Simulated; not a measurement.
```yaml
atoms:
  - { symbol: Al, position_ang: [-1.2301, 1.0933, 0.6137] }
  - { symbol: N, position_ang: [0.2944, 0.3537, -0.4475] }
  - { symbol: C, position_ang: [0.6439, -1.0586, -0.1969] }
  - { symbol: O, position_ang: [-2.4215, 1.4526, -0.4000] }
  - { symbol: H, position_ang: [-0.0920, 0.4723, -1.3835] }
  - { symbol: Cl, position_ang: [-0.4841, 0.9944, 2.5822] }
  - { symbol: H, position_ang: [1.1293, 0.9305, -0.3897] }
  - { symbol: H, position_ang: [-0.2501, -1.6694, -0.3207] }
  - { symbol: H, position_ang: [0.9972, -1.1581, 0.8284] }
  - { symbol: H, position_ang: [1.4127, -1.4106, -0.8859] }
```

The product side of a reaction path; geometry: PBE0-D4/def2-TZVP.

These are results of RKS PBE0-D4/def2-TZVPP, not measurements.

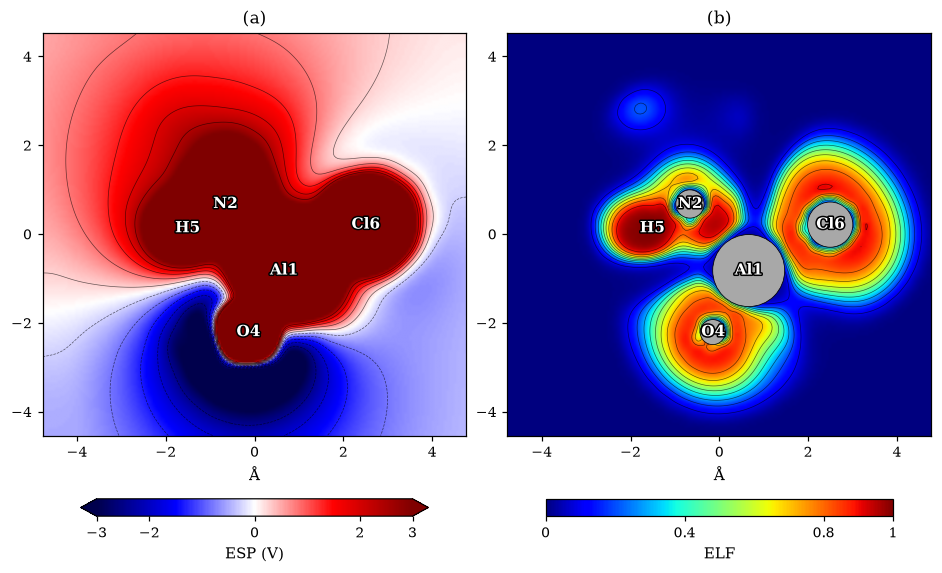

CH₅AlClNO. (a) electrostatic potential; (b) ELF on the plane of atoms N2, Al1 and O4. Grey discs cover the atomic cores in the ELF map.

### Read the bonding off the picture.

- The section cuts through Al, N, O, H and Cl sites.
- Al–O (1.61 Å): the ELF peaks at about 0.80 in the valence shell of O, 0.6 Å from its nucleus, and is about 0.40 at the midpoint.
- Al–N (2.00 Å): the ELF peaks at about 0.95 in the valence shell of N, 0.7 Å from its nucleus, and is about 0.80 at the midpoint.
- Al–Cl (2.11 Å): the ELF peaks at about 0.85 in the valence shell of Cl, 0.9 Å from its nucleus, and is about 0.80 at the midpoint.
- N–H (1.02 Å): the ELF climbs to about 1 towards the hydrogen, as it does in any bond to H; an ordinary covalent bond to hydrogen.
- The ELF also peaks beside O4 and Cl6, away from the bonds: lone-pair regions.
- Outside the dense part of the molecule the potential is most negative (−4.3 V) near O4.

Time and hardware: the PBE0-D4/def2-TZVPP run behind this (10 atoms in its input) took 8.5 s of wall time on 4 threads of AMD EPYC. Command: `dft run in.yaml --threads 4 --pin off --events-out ev --progress --plain --max-ram 9574MiB`. The host was shared with other jobs. The program was a development build.
